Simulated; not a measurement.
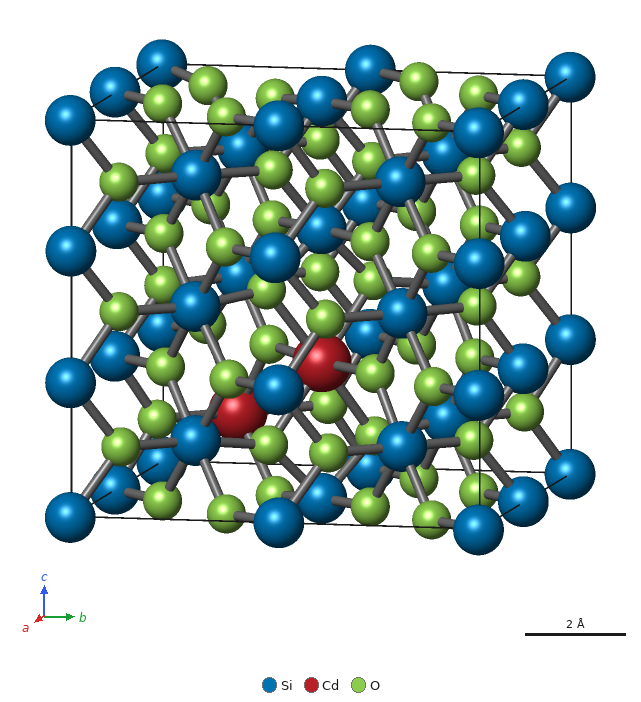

*The input geometry (ball-and-stick view of the cell of the calculation, seen slightly off an axis).*

**Single-point calculation, with input and output: Cd2Si22O48 (part 1 of 2)**

The run: single-point calculation of Cd2Si22O48 (defect cell, 72 atoms in the cell). Method and program: DFT, r2SCAN, PAW, plane waves.

## Input
```yaml
crystal:
  lattice:
    - [8.388693, 0.000000, 0.000000]
    - [0.000000, 8.388693, 0.000000]
    - [0.000000, 0.000000, 8.035643]
  atoms:
    - { symbol: Si, position: [0.997114, 0.996206, 0.996874] }
    - { symbol: Si, position: [0.998293, 0.997376, 0.336282] }
    - { symbol: Si, position: [0.999284, 0.998382, 0.667970] }
    - { symbol: Si, position: [0.997286, 0.507234, 0.999533] }
    - { symbol: Si, position: [0.996309, 0.506167, 0.334047] }
    - { symbol: Si, position: [0.000284, 0.499060, 0.666883] }
    - { symbol: Si, position: [0.508132, 0.996405, 0.999546] }
    - { symbol: Si, position: [0.507109, 0.995419, 0.334055] }
    - { symbol: Si, position: [0.499971, 0.999379, 0.666893] }
    - { symbol: Si, position: [0.502433, 0.501557, 0.991912] }
    - { symbol: Si, position: [0.500808, 0.499866, 0.670230] }
    - { symbol: Si, position: [0.244278, 0.243381, 0.508623] }
    - { symbol: Si, position: [0.252542, 0.251584, 0.829580] }
    - { symbol: Si, position: [0.249328, 0.752560, 0.164391] }
    - { symbol: Si, position: [0.248444, 0.752462, 0.501890] }
    - { symbol: Si, position: [0.250501, 0.751398, 0.832719] }
    - { symbol: Si, position: [0.753482, 0.248407, 0.164426] }
    - { symbol: Si, position: [0.753389, 0.247519, 0.501909] }
    - { symbol: Si, position: [0.752282, 0.249606, 0.832726] }
    - { symbol: Si, position: [0.754974, 0.754065, 0.165423] }
    - { symbol: Si, position: [0.755601, 0.754665, 0.500865] }
    - { symbol: Si, position: [0.749608, 0.748721, 0.831383] }
    - { symbol: Cd, position: [0.502632, 0.501725, 0.333631], spin: 0.308 }
    - { symbol: Cd, position: [0.237612, 0.236748, 0.164281], spin: 0.308 }
    - { symbol: O, position: [0.143237, 0.142250, 0.969484], spin: 0.308 }
    - { symbol: O, position: [0.139290, 0.138333, 0.367256], spin: 0.308 }
    - { symbol: O, position: [0.151560, 0.150669, 0.670616] }
    - { symbol: O, position: [0.147809, 0.659817, 0.996249] }
    - { symbol: O, position: [0.154138, 0.655756, 0.333397] }
    - { symbol: O, position: [0.150164, 0.654862, 0.669229] }
    - { symbol: O, position: [0.660724, 0.146886, 0.996285] }
    - { symbol: O, position: [0.656703, 0.153190, 0.333412] }
    - { symbol: O, position: [0.655810, 0.149221, 0.669249] }
    - { symbol: O, position: [0.655357, 0.654462, 0.996604] }
    - { symbol: O, position: [0.670645, 0.669775, 0.334742], spin: 0.308 }
    - { symbol: O, position: [0.654715, 0.653807, 0.664255] }
    - { symbol: O, position: [0.355323, 0.354415, 0.974116], spin: 0.308 }
    - { symbol: O, position: [0.335815, 0.334715, 0.351091], spin: 0.308 }
    - { symbol: O, position: [0.345513, 0.344638, 0.666117] }
    - { symbol: O, position: [0.346842, 0.850696, 0.996503] }
    - { symbol: O, position: [0.351563, 0.842261, 0.334695] }
    - { symbol: O, position: [0.344725, 0.851990, 0.668702] }
    - { symbol: O, position: [0.851541, 0.346003, 0.996528] }
    - { symbol: O, position: [0.843152, 0.350675, 0.334704] }
    - { symbol: O, position: [0.852879, 0.343841, 0.668723] }
    - { symbol: O, position: [0.849253, 0.848381, 0.996940] }
    - { symbol: O, position: [0.854972, 0.854086, 0.333774] }
    - { symbol: O, position: [0.848104, 0.847237, 0.668030] }
    - { symbol: O, position: [0.081446, 0.422521, 0.166608], spin: 0.308 }
    - { symbol: O, position: [0.093623, 0.404777, 0.501842] }
    - { symbol: O, position: [0.096988, 0.406562, 0.834008] }
    - { symbol: O, position: [0.101174, 0.907905, 0.165762] }
    - { symbol: O, position: [0.094482, 0.897403, 0.504529] }
    - { symbol: O, position: [0.094193, 0.898686, 0.830779] }
    - { symbol: O, position: [0.607906, 0.394971, 0.137597], spin: 0.308 }
    - { symbol: O, position: [0.602508, 0.388370, 0.527078], spin: 0.308 }
    - { symbol: O, position: [0.602851, 0.405013, 0.829821] }
    - { symbol: O, position: [0.607589, 0.897310, 0.164897] }
    - { symbol: O, position: [0.601535, 0.903775, 0.502452] }
    - { symbol: O, position: [0.598852, 0.900242, 0.831215] }
    - { symbol: O, position: [0.423386, 0.080532, 0.166641], spin: 0.308 }
    - { symbol: O, position: [0.405724, 0.092710, 0.501853] }
    - { symbol: O, position: [0.407482, 0.096097, 0.834000] }
    - { symbol: O, position: [0.395870, 0.607035, 0.137573], spin: 0.308 }
    - { symbol: O, position: [0.389430, 0.601690, 0.527038], spin: 0.308 }
    - { symbol: O, position: [0.405934, 0.601978, 0.829797] }
    - { symbol: O, position: [0.908844, 0.100284, 0.165759] }
    - { symbol: O, position: [0.898289, 0.093530, 0.504538] }
    - { symbol: O, position: [0.899590, 0.093304, 0.830802] }
    - { symbol: O, position: [0.898274, 0.606763, 0.164873] }
    - { symbol: O, position: [0.904719, 0.600652, 0.502450] }
    - { symbol: O, position: [0.901147, 0.597979, 0.831202] }
  symmetry: { detect: false }
kpoints:
  mp_grid: { grid: [1, 1, 1], shift: [0.25, 0.25, 0.25] }
hamiltonian:
  xc: r2scan
magnetization:
  spin_polarized: true
scf:
  occupations: { method: fermi_dirac, width: 0.01 }
output:
  forces: true
  eigenvalues: true
  populations: true
  eigenstates: { kpoints: [[0.25, 0.25, 0.25]], e_range: [-6.0, 6.0], localisation: true }
  write_density: true
  write_potential: true
  elf: true
  volumetric_format: npy
```

Launched with:
```bash
dft run in.yaml --threads 8 --pin off --max-ram 15200MiB --runs-dir r --events-out ev --progress --plain
```

## Log
```
Pseudopotentials: kind: paw
Functional definition: r2SCAN
  parameter k0 = 0.174
  parameter k1 = 0.065
  parameter a1 = 4.9479
  exchange = r2scan_x(k0 = k0, k1 = k1, a1 = a1)
  correlation = r2scan_c
Crystal: 72 atoms, lattice volume = 565.470 Å³
Basis set: ecut = 500 eV, 14353 PW (Γ), exchange–correlation on 256×256×240 points (64 copies of the dense FFT grid, shifted against one another)
Bands: 283, of which v1, the nominal top of the filled ones, is band 208 counted from 1 (207 counted from 0)
Symmetry: 1 space group operations
k-points: 1
Non-local potential: Si, projectors of the file, l = 0: 2, l = 1: 2, l = 2: 2
Non-local potential: Cd, projectors of the file, l = 0: 3, l = 1: 2, l = 2: 2, l = 3: 1
Non-local potential: O, projectors of the file, l = 0: 2, l = 1: 2, l = 2: 1
PAW form: soft (Blöchl's): semilocal exchange-correlation on the pseudo side does not see the compensation charge
PAW frozen core: Si, regenerated for the run's functional (the file was generated under x = pbe(κ = 0.804, μ = 0.2195149727645171), c = pbe(β = 0.06672455060314922))
PAW frozen core: Cd, regenerated for the run's functional (the file was generated under x = pbe(κ = 0.804, μ = 0.2195149727645171), c = pbe(β = 0.06672455060314922))
PAW frozen core: O, regenerated for the run's functional (the file was generated under x = pbe(κ = 0.804, μ = 0.2195149727645171), c = pbe(β = 0.06672455060314922))
PAW one-centre angular grid: Si, 302 points (default); XC on 160 Gauss nodes
PAW one-centre angular grid: Cd, 590 points (default); XC on 160 Gauss nodes
PAW one-centre angular grid: O, 302 points (default); XC on 160 Gauss nodes
Initial density: superposition of atomic densities (chi_scale 0.1, normalization cell, long waves 4 % of neutral atoms (reshape's long-wave potential 1.04 eV rms, cloud 2.10 Å wide))
Starting moments: Σ|m| = 4.004 μB on 13 of 72 sites
Initial wavefunctions: pseudopotential atomic-orbital guess
Functional: x = r2scan, c = r2scan; τ floored in thin density (d = 2e-4 eV/Å³)
SCF iter   1: F=—  HF=-57978.816861 eV  |F-HF|=—  |Δ(HF+E_count)|=         —  Δρ=8.40e-2 (↑6.75e-2 ↓8.40e-2)  dr2=1.60e2  dr2_τ=3.46e0  dr2_m=8.97e-1  M=0.002 μB ∫|m|=0.726 μB  β_m=0.30  ethr=3.10e-3  ⟨swp⟩=6.5  Hψ=2583  notcnv=0  defer=94
preconditioner: auto → Resta (q_TF=auto, 2.592 Å⁻¹)  ε∞=3.2  [insulator: Δε(μ)=0.142 eV  Ē_g=20.911 eV  σ=0.010 eV  W_gap=1.00  n_scr=170 (ndim 8)  ℏωp=31.2 eV  f_vac=0.000  D(μ)=0.19/eV (n_scr^D=0)  ε∞_Penn≈3.2]
spin=Collinear: Resta preconditioning applied to the charge; magnetization (m = ρ↑ − ρ↓) channel mixes plain (no charge-response kernel on spin).
SCF iter   2: F=—  HF=-57952.840754 eV  |F-HF|=—  |Δ(HF+E_count)|=    2.60e1  Δρ=4.59e-2 (↑4.07e-2 ↓4.59e-2)  dr2=5.23e1  dr2_τ=4.88e-1  dr2_m=4.06e-1  M=1.757 μB ∫|m|=2.001 μB  β_m=0.30  ethr=3.10e-3  ⟨swp⟩=3.0  Hψ=1104  notcnv=0  defer=130  κ⁻¹=1.0e0(r=1)
SCF iter   3: F=—  HF=-57947.108024 eV  |F-HF|=—  |Δ(HF+E_count)|=    5.73e0  Δρ=3.07e-2 (↑3.07e-2 ↓2.64e-2)  dr2=1.11e1  dr2_τ=3.23e-1  dr2_m=2.89e-1  M=0.000 μB ∫|m|=0.525 μB  β_m=0.30  ethr=3.10e-3  ⟨swp⟩=4.0  Hψ=1540  notcnv=0  defer=134  κ⁻¹=1.5e-1(r=2)
SCF iter   4: F=—  HF=-57947.007542 eV  |F-HF|=—  |Δ(HF+E_count)|=   1.00e-1  Δρ=1.98e-2 (↑1.98e-2 ↓1.85e-2)  dr2=3.72e0  dr2_τ=9.12e-2  dr2_m=1.44e-1  M=0.001 μB ∫|m|=0.569 μB  β_m=0.30  ethr=2.67e-3  ⟨swp⟩=2.0  Hψ=668  notcnv=0  defer=134  κ⁻¹=3.0e-2(r=3)
SCF iter   5: F=—  HF=-57947.270093 eV  |F-HF|=—  |Δ(HF+E_count)|=   2.63e-1  Δρ=1.30e-2 (↑1.30e-2 ↓1.21e-2)  dr2=1.36e0  dr2_τ=3.68e-2  dr2_m=7.81e-2  M=0.000 μB ∫|m|=0.507 μB  β_m=0.30  ethr=8.94e-4  ⟨swp⟩=5.0  Hψ=875  notcnv=0  defer=134  κ⁻¹=1.5e-2(r=4)
SCF iter   6: F=—  HF=-57947.538089 eV  |F-HF|=—  |Δ(HF+E_count)|=   2.68e-1  Δρ=6.75e-3 (↑6.69e-3 ↓6.75e-3)  dr2=4.55e-1  dr2_τ=1.54e-2  dr2_m=4.20e-2  M=0.001 μB ∫|m|=0.527 μB  β_m=0.30  ethr=3.27e-4  ⟨swp⟩=5.0  Hψ=879  notcnv=0  defer=134  κ⁻¹=1.7e-3(r=5)
SCF iter   7: F=—  HF=-57947.607425 eV  |F-HF|=—  |Δ(HF+E_count)|=   6.93e-2  Δρ=4.84e-3 (↑4.84e-3 ↓4.11e-3)  dr2=3.37e-1  dr2_τ=7.47e-3  dr2_m=2.48e-2  M=0.000 μB ∫|m|=0.435 μB  β_m=0.30  ethr=1.09e-4  ⟨swp⟩=2.0  Hψ=663  notcnv=0  defer=138
Mixer restart at iter 7: flushing history
spin-set hold released at iteration 7 (site moments contracting): the magnetisation degrees of freedom join the quasi-Newton model from the next iteration; the mixer history was flushed
SCF iter   8: F=—  HF=-57947.618768 eV  |F-HF|=—  |Δ(HF+E_count)|=   1.13e-2  Δρ=3.98e-3 (↑3.98e-3 ↓3.42e-3)  dr2=3.22e-1  dr2_τ=6.84e-3  dr2_m=1.40e-2  M=0.003 μB ∫|m|=0.484 μB  β_m=0.30  ethr=8.11e-5  ⟨swp⟩=3.0  Hψ=584  notcnv=0  defer=138  κ⁻¹=1.0e0(r=1)
SCF iter   9: F=—  HF=-57947.604372 eV  |F-HF|=—  |Δ(HF+E_count)|=   1.44e-2  Δρ=2.25e-3 (↑2.25e-3 ↓2.11e-3)  dr2=2.53e-2  dr2_τ=9.86e-4  dr2_m=1.10e-2  M=0.000 μB ∫|m|=0.474 μB  β_m=0.30  ethr=7.74e-5  ⟨swp⟩=2.0  Hψ=663  notcnv=0  defer=138  κ⁻¹=5.6e-3(r=2)
SCF iter  10: F=—  HF=-57947.615429 eV  |F-HF|=—  |Δ(HF+E_count)|=   1.11e-2  Δρ=1.10e-3 (↑1.10e-3 ↓1.01e-3)  dr2=4.96e-3  dr2_τ=2.41e-4  dr2_m=3.60e-3  M=0.000 μB ∫|m|=0.526 μB  β_m=0.30  ethr=6.08e-6  ⟨swp⟩=4.0  Hψ=836  notcnv=0  defer=138  κ⁻¹=1.7e-3(r=3)
SCF iter  11: F=—  HF=-57947.619615 eV  |F-HF|=—  |Δ(HF+E_count)|=   4.19e-3  Δρ=6.65e-4 (↑6.62e-4 ↓6.65e-4)  dr2=6.88e-4  dr2_τ=5.64e-5  dr2_m=2.08e-3  M=0.000 μB ∫|m|=0.605 μB  β_m=0.30  ethr=1.19e-6  ⟨swp⟩=2.0  Hψ=747  notcnv=0  defer=138  κ⁻¹=4.1e-4(r=4)
SCF iter  12: F=—  HF=-57947.621226 eV  |F-HF|=—  |Δ(HF+E_count)|=   1.61e-3  Δρ=6.89e-4 (↑6.89e-4 ↓6.33e-4)  dr2=1.55e-4  dr2_τ=4.91e-5  dr2_m=2.22e-3  M=0.000 μB ∫|m|=0.692 μB  β_m=0.30  ethr=1.65e-7  ⟨swp⟩=2.0  Hψ=843  notcnv=0  defer=138  κ⁻¹=6.7e-5(r=5)
SCF iter  13: F=—  HF=-57947.621912 eV  |F-HF|=—  |Δ(HF+E_count)|=   6.87e-4  Δρ=6.98e-4 (↑6.98e-4 ↓6.46e-4)  dr2=1.16e-4  dr2_τ=4.97e-5  dr2_m=2.30e-3  M=0.000 μB ∫|m|=0.730 μB  β_m=0.30  ethr=3.73e-8  ⟨swp⟩=2.0  Hψ=841  notcnv=0  defer=138  κ⁻¹=6.8e-3(r=5)
SCF iter  14: F=—  HF=-57947.627004 eV  |F-HF|=—  |Δ(HF+E_count)|=   5.09e-3  Δρ=7.73e-4 (↑7.73e-4 ↓6.71e-4)  dr2=6.33e-4  dr2_τ=1.55e-4  dr2_m=2.52e-3  M=0.000 μB ∫|m|=1.015 μB  β_m=0.30  ethr=2.80e-8  ⟨swp⟩=4.0  Hψ=1181  notcnv=0  defer=138  κ⁻¹=6.5e-3(r=6)
SCF iter  15: F=—  HF=-57947.634309 eV  |F-HF|=—  |Δ(HF+E_count)|=   7.30e-3  Δρ=5.78e-4 (↑5.78e-4 ↓3.87e-4)  dr2=1.77e-3  dr2_τ=2.98e-4  dr2_m=8.33e-4  M=0.000 μB ∫|m|=1.458 μB  β_m=0.30  ethr=2.80e-8  ⟨swp⟩=4.0  Hψ=1371  notcnv=0  defer=138
Mixer restart at iter 15: flushing history
SCF iter  16: F=—  HF=-57947.634446 eV  |F-HF|=—  |Δ(HF+E_count)|=   1.37e-4  Δρ=4.41e-4 (↑2.96e-4 ↓4.41e-4)  dr2=3.92e-4  dr2_τ=2.81e-5  dr2_m=6.11e-4  M=0.000 μB ∫|m|=1.470 μB  β_m=0.30  ethr=2.80e-8  ⟨swp⟩=3.0  Hψ=868  notcnv=0  defer=138  κ⁻¹=1.0e0(r=1)
SCF iter  17: F=—  HF=-57947.634587 eV  |F-HF|=—  |Δ(HF+E_count)|=   1.41e-4  Δρ=3.53e-4 (↑3.53e-4 ↓3.22e-4)  dr2=1.48e-4  dr2_τ=1.44e-5  dr2_m=5.35e-4  M=0.000 μB ∫|m|=1.486 μB  β_m=0.30  ethr=2.80e-8  ⟨swp⟩=2.0  Hψ=806  notcnv=0  defer=138  κ⁻¹=6.3e-2(r=2)
SCF iter  18: F=—  HF=-57947.634899 eV  |F-HF|=—  |Δ(HF+E_count)|=   3.12e-4  Δρ=2.93e-4 (↑2.74e-4 ↓2.93e-4)  dr2=4.17e-5  dr2_τ=9.84e-6  dr2_m=3.96e-4  M=0.000 μB ∫|m|=1.513 μB  β_m=0.30  ethr=2.80e-8  ⟨swp⟩=2.0  Hψ=839  notcnv=0  defer=138  κ⁻¹=2.2e-2(r=3)
SCF iter  19: F=—  HF=-57947.636221 eV  |F-HF|=—  |Δ(HF+E_count)|=   1.32e-3  Δρ=2.13e-4 (↑2.13e-4 ↓2.05e-4)  dr2=1.29e-5  dr2_τ=5.01e-6  dr2_m=2.22e-4  M=0.000 μB ∫|m|=1.562 μB  β_m=0.30  ethr=1.00e-8  ⟨swp⟩=3.0  Hψ=1095  notcnv=0  defer=138  κ⁻¹=4.2e-3(r=4)
SCF iter  20: F=—  HF=-57947.636601 eV  |F-HF|=—  |Δ(HF+E_count)|=   3.80e-4  Δρ=1.26e-4 (↑1.26e-4 ↓1.20e-4)  dr2=1.31e-5  dr2_τ=1.66e-6  dr2_m=7.15e-5  M=0.000 μB ∫|m|=1.630 μB  β_m=0.30  ethr=3.10e-9  ⟨swp⟩=4.0  Hψ=1232  notcnv=0  defer=138  κ⁻¹=1.2e-3(r=5)
SCF iter  21: F=—  HF=-57947.636727 eV  |F-HF|=—  |Δ(HF+E_count)|=   1.26e-4  Δρ=6.72e-5 (↑6.72e-5 ↓6.17e-5)  dr2=7.31e-6  dr2_τ=5.80e-7  dr2_m=1.65e-5  M=0.000 μB ∫|m|=1.673 μB  β_m=0.33  ethr=3.10e-9  ⟨swp⟩=3.5  Hψ=1148  notcnv=0  defer=138  κ⁻¹=5.8e-4(r=6)
SCF iter  22: F=—  HF=-57947.636755 eV  |F-HF|=—  |Δ(HF+E_count)|=   2.83e-5  Δρ=3.29e-5 (↑3.16e-5 ↓3.29e-5)  dr2=1.16e-6  dr2_τ=1.56e-7  dr2_m=4.69e-6  M=0.000 μB ∫|m|=1.690 μB  β_m=0.31  ethr=1.76e-9  ⟨swp⟩=3.0  Hψ=960  notcnv=0  defer=138  κ⁻¹=2.2e-4(r=7)
SCF iter  23: F=—  HF=-57947.636761 eV  |F-HF|=—  |Δ(HF+E_count)|=   5.79e-6  Δρ=2.23e-5 (↑2.23e-5 ↓2.15e-5)  dr2=1.86e-7  dr2_τ=5.93e-8  dr2_m=2.38e-6  M=0.000 μB ∫|m|=1.696 μB  β_m=0.32  ethr=2.79e-10  ⟨swp⟩=3.0  Hψ=1076  notcnv=0  defer=138  κ⁻¹=5.5e-5(r=8)
SCF iter  24: F=—  HF=-57947.636763 eV  |F-HF|=—  |Δ(HF+E_count)|=   2.64e-6  Δρ=1.54e-5 (↑1.54e-5 ↓1.50e-5)  dr2=7.59e-8  dr2_τ=2.77e-8  dr2_m=1.16e-6  M=0.000 μB ∫|m|=1.698 μB  β_m=0.30  ethr=2.40e-11  ⟨swp⟩=27.5  Hψ=6055  notcnv=0  κ⁻¹=1.9e-4(r=8)
SCF iter  25: F=—  HF=-57947.636765 eV  |F-HF|=—  |Δ(HF+E_count)|=   1.85e-6  Δρ=1.07e-5 (↑1.07e-5 ↓9.95e-6)  dr2=6.61e-8  dr2_τ=1.34e-8  dr2_m=5.13e-7  M=0.000 μB ∫|m|=1.699 μB  β_m=0.30  ethr=1.83e-11  ⟨swp⟩=11.0  Hψ=3898  notcnv=0  κ⁻¹=1.1e-4(r=8)
SCF iter  26: F=—  HF=-57947.636766 eV  |F-HF|=—  |Δ(HF+E_count)|=   7.05e-7  Δρ=7.98e-6 (↑7.98e-6 ↓7.62e-6)  dr2=3.44e-8  dr2_τ=7.72e-9  dr2_m=2.94e-7  M=0.000 μB ∫|m|=1.699 μB  β_m=0.40  ethr=1.59e-11  ⟨swp⟩=12.0  Hψ=3707  notcnv=0  κ⁻¹=2.0e-4(r=8)
SCF iter  27: F=—  HF=-57947.636767 eV  |F-HF|=—  |Δ(HF+E_count)|=   6.77e-7  Δρ=3.42e-6 (↑3.42e-6 ↓2.98e-6)  dr2=1.10e-8  dr2_τ=1.58e-9  dr2_m=4.92e-8  M=0.000 μB ∫|m|=1.700 μB  β_m=0.38  ethr=8.27e-12  ⟨swp⟩=11.0  Hψ=3986  notcnv=0  κ⁻¹=7.2e-5(r=8)
SCF iter  28: F=—  HF=-57947.636767 eV  |F-HF|=—  |Δ(HF+E_count)|=   6.82e-8  Δρ=2.21e-6 (↑2.21e-6 ↓1.90e-6)  dr2=6.50e-9  dr2_τ=6.27e-10  dr2_m=1.85e-8  M=0.000 μB ∫|m|=1.700 μB  β_m=0.46  ethr=2.64e-12  ⟨swp⟩=9.0  Hψ=3068  notcnv=0  κ⁻¹=1.9e-4(r=8)
SCF iter  29: F=—  HF=-57947.636767 eV  |F-HF|=—  |Δ(HF+E_count)|=   2.64e-8  Δρ=1.08e-6 (↑1.08e-6 ↓9.50e-7)  dr2=1.99e-9  dr2_τ=1.60e-10  dr2_m=4.28e-9  M=0.000 μB ∫|m|=1.700 μB  β_m=0.36  ethr=1.56e-12  ⟨swp⟩=8.0  Hψ=2996  notcnv=0  κ⁻¹=1.2e-4(r=8)
SCF iter  30: F=—  HF=-57947.636767 eV  |F-HF|=—  |Δ(HF+E_count)|=   8.73e-9  Δρ=4.56e-7 (↑4.56e-7 ↓4.20e-7)  dr2=2.99e-10  dr2_τ=2.64e-11  dr2_m=8.10e-10  M=0.000 μB ∫|m|=1.700 μB  β_m=0.30  ethr=1.00e-12  ⟨swp⟩=8.0  Hψ=2929  notcnv=0  κ⁻¹=3.3e-4(r=8)
SCF iter  31: F=-57947.636767 eV  HF=-57947.636767 eV  |F-HF|=6.26e-10  |Δ(HF+E_count)|=   1.89e-9  Δρ=3.13e-7 (↑3.13e-7 ↓2.90e-7)  dr2=1.46e-10  dr2_τ=1.17e-11  dr2_m=3.97e-10  M=0.000 μB ∫|m|=1.700 μB  ethr=1.00e-12  ⟨swp⟩=7.5  Hψ=2703  notcnv=0
SCF 1 converged in 31 iterations: F = -57947.636767 eV  dr2 = 1.46e-10
  greatest PAW one-centre occupation: 1.002 electrons in one spin orbital (limit 2), on the Cd atom at site 22 (counted from 0), in its partial waves of l = 1
```

Timing: a run of the r2SCAN single point behind this (72 atoms in its input) needed 4.7 s of wall time on one NVIDIA GB200 GPU, with 8 threads of Arm Neoverse V2. The host was shared, so the time is rough. The program was a development build.
